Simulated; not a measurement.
# W2CO2 monolayer: from the cell to its phonons

Task: relax W2CO2 monolayer, then find its harmonic phonons.

Main program and level: unnamed code; DFT PBE, scalar-relativistic, plane waves, PAW; PAW set soft_1.

**1. Set-up**

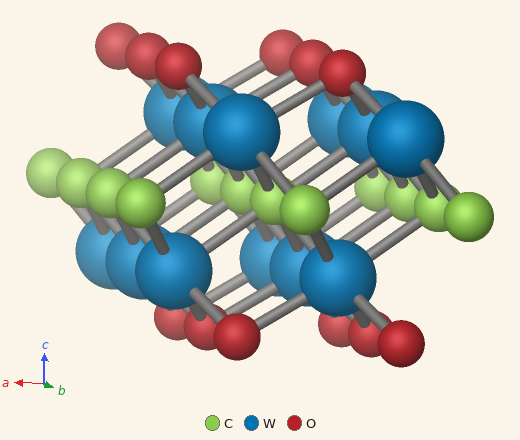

The starting structure, seen from a free direction (carbon green, tungsten blue, oxygen red). 2×3×1 cells are drawn. Some periodic images of atoms are drawn too.

The cell holds 5 atoms: 1 C, 2 W and 2 O. Its edges and angles: a = 2.900 Å, b = 2.900 Å, c = 20.000 Å, α = 90.0°, β = 90.0°, γ = 120.0°. Vacuum lies along c.

**2. Rough relaxation**

A rough relaxation comes first, because large forces or stress need no tight tolerances yet.

The program solves this slab on a cell height of its own, 32.6 Å, in place of the one typed.

input.yaml

```yaml
crystal:
  lattice:
    - [2.9, 0.0, 0.0]
    - [-1.45, 2.51147, 0.0]
    - [0.0, 0.0, 20.0]
  atoms:
    - { symbol: C, position: [0.0, 0.0, 0.5] }
    - { symbol: W, position: [0.333333, 0.666667, 0.56] }
    - { symbol: W, position: [0.666667, 0.333333, 0.44] }
    - { symbol: O, position: [0.666667, 0.333333, 0.61] }
    - { symbol: O, position: [0.333333, 0.666667, 0.39] }
  periodic: [true, true, false]
kpoints:
  mp_grid: { grid: [9, 9, 1] }
hamiltonian:
  xc: pbe
  pseudopotentials: { kind: paw, paw: { folder: soft_1 } }
scf:
  occupations: { method: gaussian, width: 0.1 }
output:
  forces: true
  stress: true
  eigenvalues: true
relax:
  adjacent_minimum: "off"
  f_tol: 0.05
  max_steps: 80
  cell: { stress_2d_tol: 0.02 }
```

Command:

```console
> dft run input.yaml --threads 4 --pin off --max-ram 16384MiB --backend cpu --events-out ev --progress --plain --runs-dir out
```

Numbers of over 12 decimals in the logs are rounded to 6 here.

What it wrote:

```text
[...]
cell:  # Å, volume = 273.5003 Å³
    - [3.112467, 0, 0]
    - [-1.556234, 2.695476, 0]
    - [0, 0, 32.6]
  atoms:
    - { symbol: C, position: [0, 0, 0.306748] }
    - { symbol: W, position: [0.333333, 0.666667, 0.340586] }
    - { symbol: W, position: [0.666667, 0.333333, 0.272911] }
    - { symbol: O, position: [0.666667, 0.333333, 0.375454] }
    - { symbol: O, position: [0.333333, 0.666667, 0.238043] }
[key lines of the parts left out:]
SCF converged after 5 iterations
Free energy (F): -22157.000047 eV
Fermi energy:    -5.864767 eV
P = ½ c Tr σ = 0.0030 N/m
```

It took 25 s on 4 threads of Arm Neoverse V1, shared host; peak memory 0.64 GiB.

The steps of the relaxation:

```csv
step,energy less that of the first step (eV),largest force component (eV/Å),volume (Å³)
1,0.0000,5.1328,237.43
2,-1.7012,2.1163,261.20
3,-1.9943,0.8868,276.17
4,-2.0327,0.0820,273.08
5,-2.0338,0.0438,272.10
6,-2.0338,0.0145,272.40
7,-2.0338,0.0001,272.31
8*,-2.0758,0.0047,272.31
9,-2.0763,0.0036,273.45
10*,-2.0769,0.0034,273.45
11,-2.0769,0.0001,273.50
12*,-2.0769,0.0000,273.50
```

Relaxation steps marked * repeat the geometry before them on a plane-wave basis chosen anew for their cell, so energy and pressure can jump there.

Forces are held to the 12 operations that the run works with; a distortion that breaks them can't arise in this run.

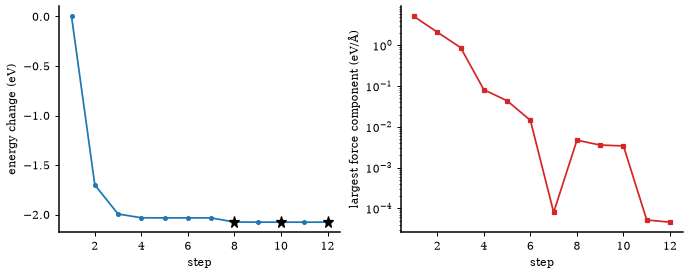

Energy and largest force along the relaxation. Stars mark steps on a basis chosen anew.

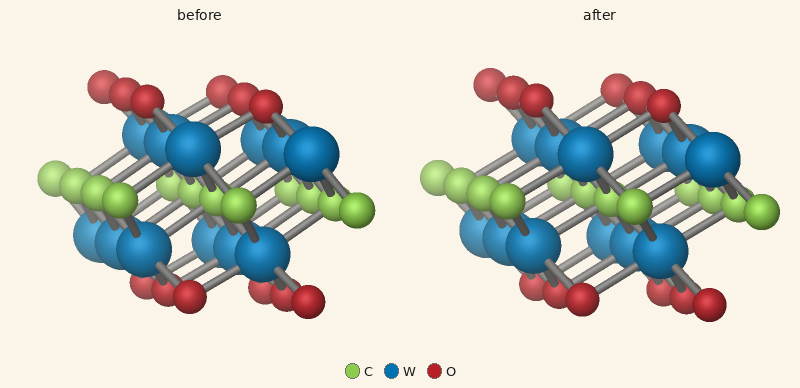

The structure before and after the relaxation, drawn at the same scale.

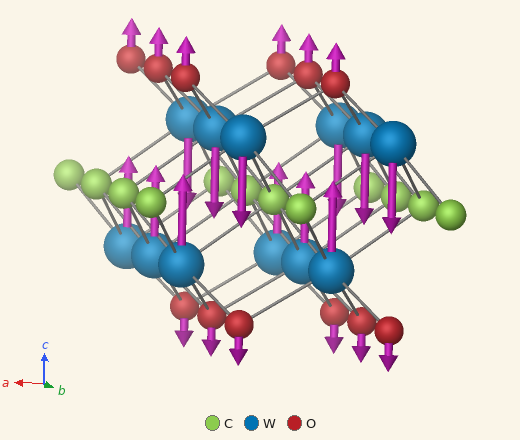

Displacements in the relaxation, exaggerated, measured against the changing cell; the longest in the cell stands for 0.10 Å. 2×3×1 cells are drawn. Some periodic images of atoms are drawn too.

```csv
cell as run,before,after,change
a (Å),2.900,3.112,+7.3 %
b (Å),2.900,3.112,+7.3 %
```

The atoms that moved most (Å, along periodic axes as changes of fractional coordinates times the final cell, across vacuum about the mean position):

```csv
atom,dx,dy,dz,length
W2,0.000,0.000,-0.097,0.097
W3,0.000,0.000,0.097,0.097
O4,0.000,0.000,0.040,0.040
O5,0.000,0.000,-0.040,0.040
```

This step gave:

```yaml
gap_on_the_k_mesh: 0 eV
area_per_atom: 1.678 Å²
```

The relaxation ends with a largest force component of 4.6e-5 eV/Å.

**3. Bringing the structure to rest**

The cell and atoms are relaxed, since residual forces and stress would shift the frequencies.

input.yaml

```yaml
crystal:
  lattice:
    - [3.1124671354, 0.0, 0.0]
    - [-1.5562335677, 2.6954756077, 0.0]
    - [0.0, 0.0, 32.6]
  atoms:
    - { symbol: C, position: [0.0, 0.0, 0.3067484663] }
    - { symbol: W, position: [0.3333333333, 0.6666666667, 0.3405855717] }
    - { symbol: W, position: [0.6666666667, 0.3333333333, 0.2729113609] }
    - { symbol: O, position: [0.6666666667, 0.3333333333, 0.3754535192] }
    - { symbol: O, position: [0.3333333333, 0.6666666667, 0.2380434133] }
  periodic: [true, true, false]
kpoints:
  mp_grid: { grid: [15, 15, 1] }
hamiltonian:
  xc: pbe
  pseudopotentials: { kind: paw, paw: { folder: soft_1 } }
scf:
  occupations: { method: gaussian, width: 0.1 }
output:
  forces: true
  stress: true
  eigenvalues: true
  write_density: true
  write_potential: true
  elf: true
  volumetric_format: npy
relax:
  adjacent_minimum: "off"
  f_tol: 0.005
  max_steps: 80
  cell: { stress_2d_tol: 0.02 }
```

What it wrote:

```text
[...]
Crystal: 5 atoms, lattice volume = 273.500 Å³
Basis set: ecut = 420 eV, 5317 PW (Γ), exchange–correlation on 48×48×450 points (8 copies of the dense FFT grid, shifted against one another)
Bands: 27, of which v1, the nominal top of the filled ones, is band 22 counted from 1 (21 counted from 0)
Symmetry: 12 space group operations
[...]
k-points: 27 of 225
[...]
SCF iter   1: F=—  HF=-22162.519766 eV  |F-HF|=—  |Δ(HF+E_count)|=         —  Δρ=7.99e-2  dr2=2.13e1  ethr=3.10e-3  ⟨swp⟩=14.2  Hψ=5819  notcnv=0
[...]
SCF iter  11: F=-22156.993799 eV  HF=-22156.993799 eV  |F-HF|=1.46e-11  |Δ(HF+E_count)|=   9.03e-9  Δρ=2.69e-7  dr2=1.56e-10  ethr=2.76e-12  ⟨swp⟩=12.4  Hψ=6984  notcnv=0
SCF 1 converged in 11 iterations: F = -22156.993799 eV  dr2 = 1.56e-10
[...]
relax step   1: F+E_penalty+E_count = -22156.99379856 eV  Δ(F+E_penalty+E_count) = +0.000e0 eV  max|allowed force component| = 9.700e-2 eV/Å  Δτ_max = 0.0000 Å  P = -0.129 N/m  Ω = 273.500 Å³  fix = [c, alpha, beta]  reactions: c -0.000 N/m  (11 SCF iters, dr2 threshold 1.00e-7 eV, accepted)
Crystal: 5 atoms, lattice volume = 272.894 Å³
Basis set: ecut = 420 eV, 5305 PW (Γ), exchange–correlation on 48×48×450 points (8 copies of the dense FFT grid, shifted against one another)
[...]
SCF iter   4: F=-22156.994010 eV  HF=-22156.994010 eV  |F-HF|=4.95e-8  |Δ(HF+E_count)|=   2.15e-7  Δρ=5.85e-6  dr2=5.69e-8  ethr=1.14e-9  ⟨swp⟩=23.3  Hψ=9937  notcnv=0
SCF 2 converged in 4 iterations: F = -22156.994010 eV  dr2 = 5.69e-8
relax step   2: F+E_penalty+E_count = -22156.99401002 eV  Δ(F+E_penalty+E_count) = -2.115e-4 eV  max|allowed force component| = 7.735e-2 eV/Å  Δτ_max = 0.0064 Å  P = +0.028 N/m  Ω = 272.894 Å³  energy of the carried Pulay correction = +2.944e-4 eV  fix = [c, alpha, beta]  (4 SCF iters, dr2 threshold 5.00e-7 eV, rejected (line search))
Crystal: 5 atoms, lattice volume = 273.228 Å³
[...]
SCF iter   8: F=-22156.994194 eV  HF=-22156.994194 eV  |F-HF|=5.09e-11  |Δ(HF+E_count)|=  9.46e-11  Δρ=2.23e-8  dr2=1.29e-12  ethr=1.00e-12  ⟨swp⟩=14.3  Hψ=6012  notcnv=0
SCF 3 converged in 8 iterations: F = -22156.994194 eV  dr2 = 1.29e-12
relax step   3: F+E_penalty+E_count = -22156.99419402 eV  Δ(F+E_penalty+E_count) = -3.955e-4 eV  max|allowed force component| = 5.333e-4 eV/Å  Δτ_max = 0.0027 Å  P = -0.002 N/m  Ω = 273.228 Å³  energy of the carried Pulay correction = +1.323e-4 eV  fix = [c, alpha, beta]  reactions: c -0.000 N/m  (8 SCF iters, accepted)
[...]
SCF iter   4: F=-22156.994043 eV  HF=-22156.994043 eV  |F-HF|=6.55e-11  |Δ(HF+E_count)|=  6.44e-10  Δρ=5.02e-8  dr2=3.58e-12  ethr=1.00e-12  ⟨swp⟩=15.3  Hψ=7263  notcnv=0
SCF 4 converged in 4 iterations: F = -22156.994043 eV  dr2 = 3.58e-12
relax step   4: F+E_penalty+E_count = -22156.99404342 eV  Δ(F+E_penalty+E_count) = +1.506e-4 eV  max|allowed force component| = 5.139e-4 eV/Å  Δτ_max = 0.0000 Å  P = -0.005 N/m  Ω = 273.228 Å³  fix = [c, alpha, beta]  reactions: c -0.000 N/m  stress off target by 5.26e-3 N/m on what of the cell is left free  SCF on the basis re-selected at this cell (its energy is not comparable with the rows above)  (4 SCF iters)
basis re-selected at this cell: Δ(F+E_penalty+E_count) = +1.506e-4 eV, ΔP = -0.003 N/m vs the last step (what re-selecting the basis moved, of the pressure what is left beyond the Pulay correction that the steps carried, after the strain that the cell walked since its last selection, with what the two solves' SCF thresholds leave and, on support functions, any second-order correction that the steps lacked; it is no m [...]
SCF converged after 4 iterations
Free energy (F): -22156.994043 eV
[...]
Internal energy: -22156.985092 eV  (E = F + TS)
E sigma→0 (E₀):  -22156.989568 eV
Entropy (-TS):   -0.008952 eV (-1.790 meV/atom)
Fermi energy:    -5.898485 eV
[...]
--- Forces (eV/Å), atoms counted from 1 ---
  atom   1  C      0.00000000     0.00000000     0.00000000
  atom   2  W      0.00000000    -0.00000000    -0.00051387
  atom   3  W     -0.00000000     0.00000000     0.00051387
  atom   4  O      0.00000000     0.00000000     0.00007022
  atom   5  O      0.00000000    -0.00000000    -0.00007022
  max |Σ_I F_I| component: 1.39e-17 eV/Å
--- 2D stress c σ (N/m, compression-positive) ---
       -0.005261       0.000000       0.000000
        0.000000      -0.005261       0.000000
        0.000000       0.000000      -0.000000
  P = ½ c Tr σ = -0.0053 N/m
--- Band table (eV; the first three rows and the last of 27) ---
  k-point 0: bands = [... 18 lower, -8.6912, -8.6912, -8.4349, -8.4349, -6.6558, -5.1789, -5.1789, -4.4277, ... 1 higher]
  k-point 1: bands = [... 18 lower, -9.1978, -8.6925, -8.0873, -7.9217, -6.6027, -5.1111, -5.1089, -4.3350, ... 1 higher]
  k-point 2: bands = [... 18 lower, -9.7123, -8.6670, -8.0442, -7.3767, -6.3385, -4.9717, -4.8722, -4.0574, ... 1 higher]
  k-point 26: bands = [... 18 lower, -10.4162, -10.4162, -6.5656, -6.4690, -6.4690, -4.0271, -4.0271, -3.3323, ... 1 higher]
--- Relaxed structure (3 steps of the walk, 2 accepted, 1 SCFs on fresh bases) ---
[...]
cell:  # Å, volume = 273.2278 Å³
    - [3.110917, 0, 0]
    - [-1.555458, 2.694133, 0]
    - [0, 0, 32.6]
  atoms:
    - { symbol: C, position: [0, 0, 0.30674846628] }
    - { symbol: W, position: [0.333333, 0.666667, 0.340670] }
    - { symbol: W, position: [0.666667, 0.333333, 0.272827] }
    - { symbol: O, position: [0.666667, 0.333333, 0.375503] }
    - { symbol: O, position: [0.333333, 0.666667, 0.237994] }
```

The job ended after 21 s (4 threads; peak memory 0.69 GiB).

Little changed from the start: no atom moved by 0.005 Å and no cell edge by 0.1 %.

Numbers from this step:

| Quantity | Value |
| --- | --- |
| area per atom | 1.676 Å² |

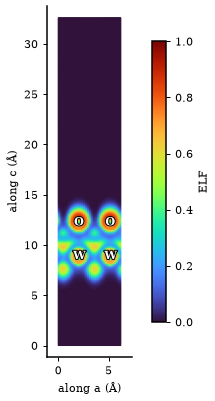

ELF in the ac plane at fractional y = 0.333, with atoms of W and O within 0.2 Å of it. It is the smooth field of the valence electrons, not physical close to the nuclei.

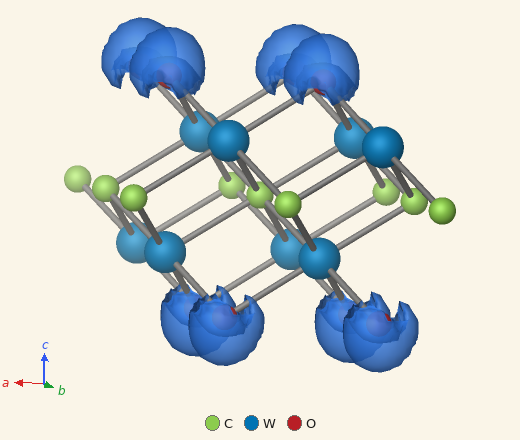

Surface of ELF = 0.79. 2×2×1 cells are drawn.

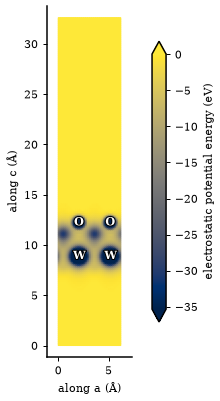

Electrostatic potential energy in the ac plane at fractional y = 0.333, with atoms of W and O within 0.2 Å of it. With pseudopotentials it is smooth inside the atoms' cores, unlike the true potential.

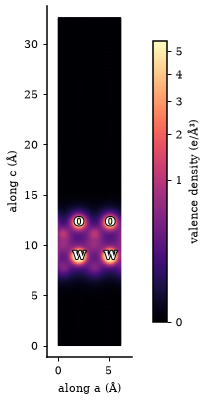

Valence density in the ac plane at fractional y = 0.333, with atoms of W and O within 0.2 Å of it. It is the smooth field of the valence electrons, not physical close to the nuclei. The colour scale is stretched toward low values.

**4. Tight relaxation**

Phonons need a cell at rest on their own settings, so the relaxation is repeated with tight tolerances on forces and stress on the k mesh and occupations of the first response run.

input.yaml, the sections that differ from step 3:

```yaml
crystal:
  lattice:
    - [3.1109165451, 0.0, 0.0]
    - [-1.5554582726, 2.6941327571, 0.0]
    - [0.0, 0.0, 32.6]
  atoms:
    - { symbol: C, position: [0.0, 0.0, 0.3067484663] }
    - { symbol: W, position: [0.3333333333, 0.6666666667, 0.3406695646] }
    - { symbol: W, position: [0.6666666667, 0.3333333333, 0.2728273679] }
    - { symbol: O, position: [0.6666666667, 0.3333333333, 0.3755026425] }
    - { symbol: O, position: [0.3333333333, 0.6666666667, 0.2379942901] }
  periodic: [true, true, false]
kpoints:
  mp_grid: { grid: [18, 18, 1] }
scf:
  occupations: { method: methfessel_paxton, width: 0.2 }
relax:
  adjacent_minimum: "off"
  f_tol: 0.001
  max_steps: 60
  cell: { stress_2d_tol: 0.002 }
# hamiltonian, output: as in step 3
```

What it wrote:

```text
[...]
Crystal: 5 atoms, lattice volume = 273.228 Å³
Basis set: ecut = 420 eV, 5305 PW (Γ), exchange–correlation on 48×48×450 points (8 copies of the dense FFT grid, shifted against one another)
Bands: 27, of which v1, the nominal top of the filled ones, is band 22 counted from 1 (21 counted from 0)
Symmetry: 12 space group operations
[...]
k-points: 37 of 324
[...]
cell:  # Å, volume = 273.4281 Å³
    - [3.112056, 2.8878085987462693e-11, 0]
    - [-1.556028, 2.695120, 0]
    - [0, 0, 32.6]
  atoms:
    - { symbol: C, position: [0, 0, 0.306748] }
    - { symbol: W, position: [0.333333, 0.666667, 0.340641] }
    - { symbol: W, position: [0.666667, 0.333333, 0.272856] }
    - { symbol: O, position: [0.666667, 0.333333, 0.375438] }
    - { symbol: O, position: [0.333333, 0.666667, 0.238059] }
[key lines of the parts left out:]
SCF converged after 9 iterations
Free energy (F): -22156.991902 eV
Fermi energy:    -5.872749 eV
P = ½ c Tr σ = 0.0001 N/m
```

Run time: 49 s. Hardware: 4 threads; peak memory 0.74 GiB.

Little changed from the start: no atom moved by 0.005 Å and no cell edge by 0.1 %.

This step gave:

```
area per atom : 1.677 Å²
```

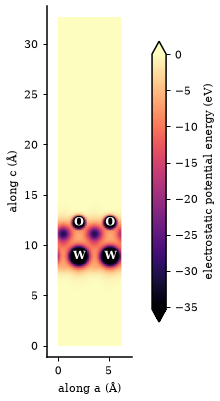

Electrostatic potential energy in the ac plane at fractional y = 0.333, with atoms of W and O within 0.2 Å of it. With pseudopotentials it is smooth inside the atoms' cores, unlike the true potential.

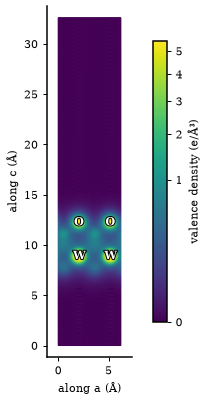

Valence density in the ac plane at fractional y = 0.333, with atoms of W and O within 0.2 Å of it. It is the smooth field of the valence electrons, not physical close to the nuclei. The colour scale is stretched toward low values.

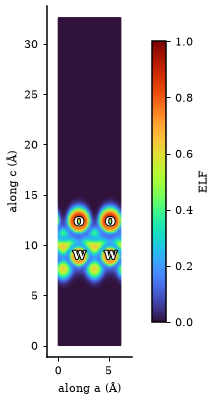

ELF in the ac plane at fractional y = 0.333, with atoms of W and O within 0.2 Å of it. It is the smooth field of the valence electrons, not physical close to the nuclei.

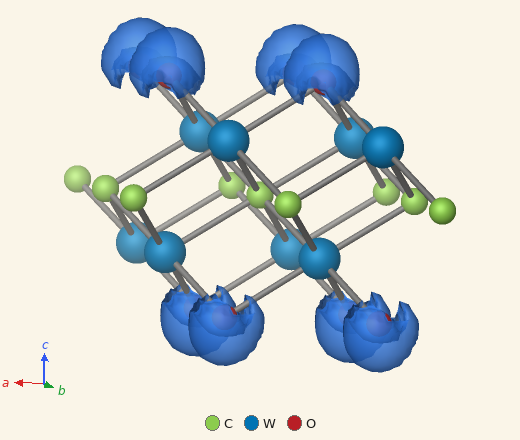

Surface of ELF = 0.79. 2×2×1 cells are drawn.

The largest force component left is 4.7e-4 meV/Å, within the tolerances set.

(Part 1 of 2 ends here.)

[Logs are printed without paths, hosts, clocks, repeated set-up lines and the standing remarks that a program may print on its own settings, such as how far it seeks lower states.]

[Hosts, paths, dates, database ids (printed as entryN), source tags and the programs' standing remarks are cut or masked in the printed files.]
